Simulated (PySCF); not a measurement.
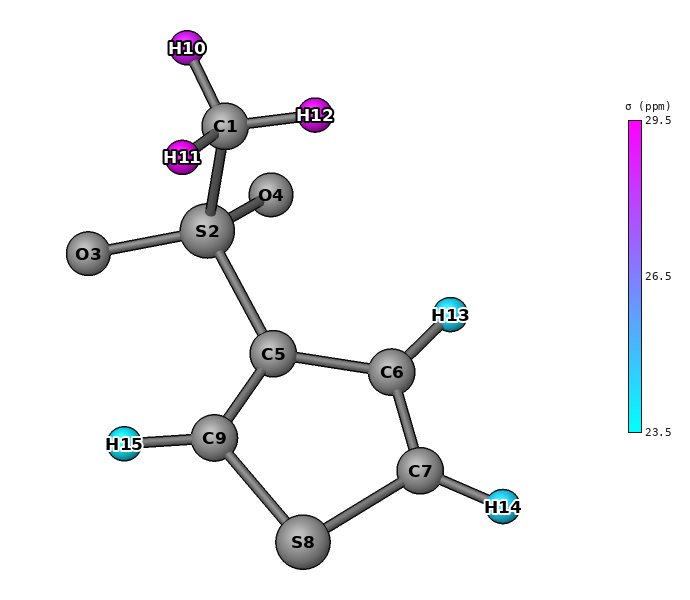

Atoms are coloured by their isotropic NMR shieldings (H only, the others grey). The geometry was computed by an optimisation with GFN2-xTB. No frequency run is at hand to confirm it as a minimum. Properties computed with GIAO PBE0/pcSseg-1 NMR shielding, non-relativistic, gas phase (PySCF 2.14.0).

Give the isotropic NMR shieldings of the H atoms atom by atom.

| atom | σ (ppm) |
| --- | --- |
| H10 | 28.74 |
| H11 | 29.27 |
| H12 | 29.09 |
| H13 | 24.29 |
| H14 | 24.41 |
| H15 | 23.95 |

The PBE0/pcSseg-1 NMR shielding run behind this (15 atoms in its input) took 39 s on one thread of Arm Neoverse V1, with a peak memory of 0.87 GiB. The host was shared with other jobs.
